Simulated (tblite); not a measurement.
**GFN2-xTB run of C3H7NSi (SMILES [H]/N=C\C1C[SiH2]1)**

What is the electronic atomisation energy of C3H7NSi at GFN2-xTB? 

Program for the calculation: tblite 0.8.0.

14 further runs of the same task are left out: 14 set aside as unsound or not needed.

## 1. The structure to begin with

C3H7NSi has 12 atoms, charge 0, and is taken as a singlet. As SMILES, `[H]/N=C\C1C[SiH2]1`. Geometry: relaxed at GFN2-xTB. This is one conformer, not always the lowest.

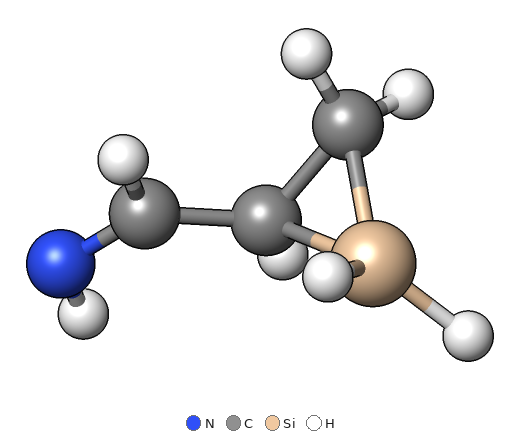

Viewed from a chosen angle; nitrogen blue, carbon grey, silicon light orange, hydrogen white.

## 2. Energy and gradient at GFN2-xTB

The input, script.py:

```python
# GFN2-xTB energy and gradient
import json
import numpy as np
from tblite.interface import Calculator

symbols = ["N", "C", "C", "C", "Si", "H", "H", "H", "H", "H", "H", "H"]
numbers = np.array([7, 6, 6, 6, 14, 1, 1, 1, 1, 1, 1, 1])
positions = np.array([  # bohr
    [-0.809842, 2.791655, 3.830286],
    [0.085321, 2.016980, 1.757275],
    [-0.874509, 0.038191, 0.114593],
    [-0.053404, -0.027571, -2.669711],
    [1.349246, -2.680520, -0.795518],
    [-2.442036, 1.910419, 4.360146],
    [1.830445, 2.919060, 1.148765],
    [-2.829336, -0.469143, 0.479688],
    [-1.553960, -0.369026, -4.014137],
    [1.129319, 1.535913, -3.251973],
    [3.958674, -2.497953, 0.016025],
    [0.210081, -5.168004, -0.975458],
])

tb = Calculator("GFN2-xTB", numbers, positions, charge=0, uhf=0)
tb.set("accuracy", 0.1)
tb.add("spin-polarization", 1.0)
sp = tb.singlepoint()

print(f"Total energy: {sp.get('energy') * 627.5095:.8f} kcal/mol")
eps = np.atleast_2d(sp.get("orbital-energies")) * 27.211386
occ = np.atleast_2d(sp.get("orbital-occupations"))
filled = occ.sum(axis=0) if eps.shape[0] == 1 else occ[0]
homo = np.nonzero(filled > 0.5)[0].max()
print(f"HOMO {eps[0, homo]:.4f} eV")
if homo + 1 < eps.shape[1]:
    print(f"LUMO {eps[0, homo + 1]:.4f} eV, gap {eps[0, homo + 1] - eps[0, homo]:.4f} eV")
mu = sp.get("dipole") * 2.541746
print(f"dipole: {np.linalg.norm(mu):.4f} D, components " + " ".join(f"{c:.4f}" for c in mu))
q = sp.get("charges")
g = sp.get("gradient")
print("atom     charge      dE/dx        dE/dy        dE/dz   (Eh/bohr)")
for i, s in enumerate(symbols):
    print(f"{s:<2}{i + 1:<3} {q[i]:9.4f} {g[i, 0]:12.7f} {g[i, 1]:12.7f} {g[i, 2]:12.7f}")
print(f"gradient norm {np.linalg.norm(g):.6f} Eh/bohr")
out = {k: np.asarray(sp.get(k)).tolist() for k in ("energy", "gradient", "charges", "dipole", "orbital-energies", "orbital-occupations")}
out.update(symbols=symbols, positions=(positions * 0.529177210903).tolist())
json.dump(out, open("results.json", "w"))
```

The run is started by

```bash
$ python script.py
```

The log of the run:

```text
------------------------------------------------------------
  cycle        total energy    energy error   density error
------------------------------------------------------------
      1     -14.28512013515  -1.4497276E+01   1.8267624E-01
      2     -14.47753727966  -1.9241714E-01   7.7735390E-02
      3     -14.54223852874  -6.4701249E-02   5.9328665E-02
      4     -14.55544465336  -1.3206125E-02   1.3711143E-02
      5     -14.55672747468  -1.2828213E-03   8.5977409E-03
      6     -14.55695093782  -2.2346314E-04   5.4148833E-03
      7     -14.55694270796   8.2298658E-06   2.0049621E-03
      8     -14.55696363357  -2.0925613E-05   8.4165342E-04
      9     -14.55696405621  -4.2264129E-07   3.3224457E-04
     10     -14.55696472283  -6.6661666E-07   9.7853099E-05
     11     -14.55696474139  -1.8557293E-08   4.0509229E-05
     12     -14.55696474597  -4.5879727E-09   1.2719623E-05
     13     -14.55696474636  -3.9158543E-10   3.8782021E-06
     14     -14.55696474638  -1.2546408E-11   1.1588409E-06
------------------------------------------------------------

 total:                                   0.013 sec
Total energy: -9134.63366952 kcal/mol
HOMO -9.5830 eV
LUMO -6.4321 eV, gap 3.1509 eV
dipole: 3.9981 D, components 0.3563 -3.1699 -2.4104
atom     charge      dE/dx        dE/dy        dE/dz   (Eh/bohr)
N 1     -0.3444   -0.0000506    0.0001703    0.0000987
C 2      0.0791    0.0000560   -0.0001829   -0.0000795
C 3     -0.1181   -0.0000400    0.0001408    0.0001192
C 4     -0.1491    0.0000396   -0.0000022    0.0000124
Si5      0.4268    0.0000221   -0.0000448   -0.0000482
H 6      0.1243   -0.0000105   -0.0000624   -0.0000333
H 7      0.0223   -0.0000093    0.0000281   -0.0000144
H 8      0.0177    0.0000260   -0.0000331   -0.0000270
H 9      0.0332   -0.0000633   -0.0000188   -0.0000283
H 10     0.0331    0.0000195    0.0000138   -0.0000048
H 11    -0.0602    0.0000266   -0.0000221    0.0000069
H 12    -0.0647   -0.0000161    0.0000133   -0.0000016
gradient norm 0.000378 Eh/bohr
```

Wall time 0.2 s (1 thread of Intel Xeon at 2.70GHz, shared host).

## 3. The C atom: the energy at GFN2-xTB

The input, xtb_job.py:

```python
# GFN2-xTB single point with ASE
import json
import numpy as np
from ase import Atom, Atoms
from tblite.ase import TBLite
from ase.units import Hartree
from ase.units import Debye

atoms = Atoms([
    Atom("C", (0.000000, 0.000000, 0.000000)),
])
start = atoms.get_positions()

atoms.calc = TBLite(
    method="GFN2-xTB",
    charge=0,
    multiplicity=3,
    accuracy=0.1,
    spin_polarization=1.0,
)
print(f"E: {atoms.get_potential_energy() / Hartree:.6f} Eh")
print(f"Dipole: {np.linalg.norm(atoms.get_dipole_moment()) / Debye:.4f} D")
for a, q in zip(atoms, atoms.get_charges()):
    print(f"{a.symbol}{a.index + 1} {q:+.4f}")
json.dump(dict(energy=atoms.get_potential_energy(), forces=atoms.get_forces().tolist(), dipole=atoms.get_dipole_moment().tolist(), charges=atoms.get_charges().tolist(),
               symbols=atoms.get_chemical_symbols(), start=start.tolist(), final=atoms.positions.tolist()), open("results.json", "w"))
```

Run the same way, it converges to -1.83865 Eh (log not shown).

## 4. The H atom: a single-point energy at GFN2-xTB

The input, xtb_job.py:

```python
# GFN2-xTB single point
import json
import numpy as np
from tblite.interface import Calculator

symbols = ["H"]
numbers = np.array([1])
positions = np.array([  # bohr
    [0.000000, 0.000000, 0.000000],
])

calc = Calculator("GFN2-xTB", numbers, positions, charge=0, uhf=1)
calc.set("accuracy", 0.1)
calc.add("spin-polarization", 1.0)
res = calc.singlepoint()

print(f"E(total): {res.get('energy') * 27.211386:.8f} eV")
eps = np.atleast_2d(res.get("orbital-energies")) * 27.211386
occ = np.atleast_2d(res.get("orbital-occupations"))
filled = occ.sum(axis=0) if eps.shape[0] == 1 else occ[0]
homo = np.nonzero(filled > 0.5)[0].max()
print(f"HOMO {eps[0, homo]:.4f} eV")
if homo + 1 < eps.shape[1]:
    print(f"LUMO {eps[0, homo + 1]:.4f} eV, gap {eps[0, homo + 1] - eps[0, homo]:.4f} eV")
mu = res.get("dipole") * 2.541746
print(f"Dipole moment: {np.linalg.norm(mu):.4f} D, components " + " ".join(f"{c:.4f}" for c in mu))
q = res.get("charges")
print("Charges:", " ".join(f"{s}{i + 1}={c:+.4f}" for i, (s, c) in enumerate(zip(symbols, q))))
out = {k: np.asarray(res.get(k)).tolist() for k in ("energy", "gradient", "charges", "dipole", "orbital-energies", "orbital-occupations")}
out.update(symbols=symbols, positions=(positions * 0.529177210903).tolist())
json.dump(out, open("results.json", "w"))
```

Run the same way, it converges to -0.42930 Eh (log not shown).

## 5. The N atom: a single-point energy at GFN2-xTB

The input, xtb_job.py:

```python
import json
import numpy as np
from ase import Atoms
from tblite.ase import TBLite
from ase.units import kJ, mol as mol_
from ase.units import Debye

molecule = Atoms(
    symbols=["N"],
    positions=[
        [0.000000, 0.000000, 0.000000],
    ],
)
start = molecule.get_positions()

molecule.calc = TBLite(
    method="GFN2-xTB",
    charge=0,
    multiplicity=4,
    accuracy=0.1,
    spin_polarization=1.0,
    verbosity=0,
)
print(f"Energy: {molecule.get_potential_energy() / (kJ / mol_):.6f} kJ/mol")
print(f"Dipole: {np.linalg.norm(molecule.get_dipole_moment()) / Debye:.4f} D")
for a, q in zip(molecule, molecule.get_charges()):
    print(f"{a.symbol}{a.index + 1} {q:+.4f}")
json.dump(dict(energy=molecule.get_potential_energy(), forces=molecule.get_forces().tolist(), dipole=molecule.get_dipole_moment().tolist(), charges=molecule.get_charges().tolist(),
               symbols=molecule.get_chemical_symbols(), start=start.tolist(), final=molecule.positions.tolist()), open("results.json", "w"))
```

Run the same way, it converges to -2.72035 Eh (log not shown).

## 6. The Si atom: the energy at GFN2-xTB

The input, calc.py:

```python
import json
import numpy as np
from tblite.interface import Calculator
from tblite.interface import symbols_to_numbers

geometry = """
Si     0.000000     0.000000     0.000000
"""
lines = [l.split() for l in geometry.strip().splitlines()]
symbols = [l[0] for l in lines]
numbers = np.array(symbols_to_numbers(symbols))
positions = np.array([l[1:4] for l in lines], float) / 0.5291772

calc = Calculator("GFN2-xTB", numbers, positions, charge=0, uhf=2)
calc.set("verbosity", 0)
calc.set("accuracy", 0.1)
calc.add("spin-polarization", 1.0)
sp = calc.singlepoint()

print(f"Total energy: {sp.get('energy') * 2625.4996:.8f} kJ/mol")
eps = np.atleast_2d(sp.get("orbital-energies")) * 27.211386
occ = np.atleast_2d(sp.get("orbital-occupations"))
filled = occ.sum(axis=0) if eps.shape[0] == 1 else occ[0]
homo = np.nonzero(filled > 0.5)[0].max()
print(f"HOMO {eps[0, homo]:.4f} eV")
if homo + 1 < eps.shape[1]:
    print(f"LUMO {eps[0, homo + 1]:.4f} eV, gap {eps[0, homo + 1] - eps[0, homo]:.4f} eV")
mu = sp.get("dipole") * 2.541746
print(f"dipole: {np.linalg.norm(mu):.4f} D, components " + " ".join(f"{c:.4f}" for c in mu))
q = sp.get("charges")
print("Charges:", " ".join(f"{s}{i + 1}={c:+.4f}" for i, (s, c) in enumerate(zip(symbols, q))))
out = {k: np.asarray(sp.get(k)).tolist() for k in ("energy", "gradient", "charges", "dipole", "orbital-energies", "orbital-occupations")}
out.update(symbols=symbols, positions=(positions * 0.529177210903).tolist())
json.dump(out, open("results.json", "w"))
```

Run the same way, it converges to -1.59836 Eh (log not shown).

## 7. Summary of results

Level: GFN2-xTB.

| quantity | value |
| --- | --- |
| molecule: total energy | -14.55696 Eh |
| molecule: dipole moment | 4.00 D |
| molecule: HOMO energy | -9.58 eV |
| molecule: LUMO energy | -6.43 eV |
| molecule: HOMO–LUMO gap | 3.15 eV |
| molecule: largest force on an atom | 0.011 eV/Å |
| C atom: total energy | -1.83865 Eh |
| C atom: dipole moment | 0.00 D |
| C atom: largest force on an atom | 0.000 eV/Å |
| H atom: total energy | -0.42930 Eh |
| H atom: dipole moment | 0.00 D |
| H atom: HOMO energy (as the program lists it) | -12.66 eV |
| H atom: largest force on an atom | 0.000 eV/Å |
| N atom: total energy | -2.72035 Eh |
| N atom: dipole moment | 0.00 D |
| N atom: largest force on an atom | 0.000 eV/Å |
| Si atom: total energy | -1.59836 Eh |
| Si atom: dipole moment | 0.00 D |
| Si atom: HOMO energy (as the program lists it) | -5.62 eV |
| Si atom: LUMO energy (as the program lists it) | 0.28 eV |
| Si atom: largest force on an atom | 0.000 eV/Å |
| electronic atomisation energy | 46.729 eV |

Taking the molecule apart into free atoms costs 46.73 eV (1078 kcal/mol), before zero-point energy and without spin-orbit coupling. Tight-binding and semi-empirical models aren't fitted to free atoms, so this value can be far from the true one.
